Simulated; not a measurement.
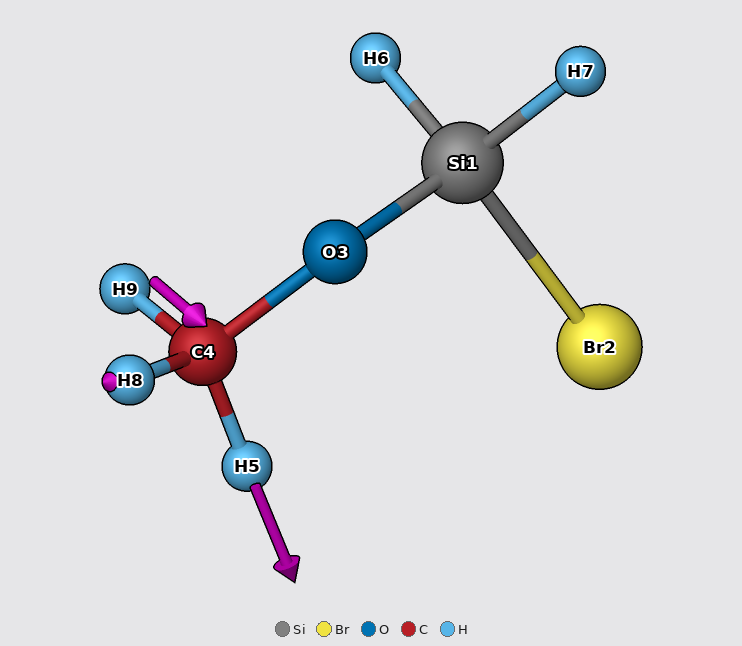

The arrows show one normal mode. Harmonic vibrations computed with RKS PBE0-D4/def2-TZVP at a stationary point of the same level.

Question: Describe the motion.

Answer: Mostly out-of-phase stretching of 2 C–H bonds.

Question: Estimate its harmonic wavenumber.

Answer: 3096 cm⁻¹; it is mode 20 of 21 counted from the lowest.

Time and hardware: the PBE0-D4/def2-TZVP vibrational analysis behind this (9 atoms in its input) took 2 min of wall time on 4 threads of Arm Neoverse V1. The host was shared, and the program was a development build.
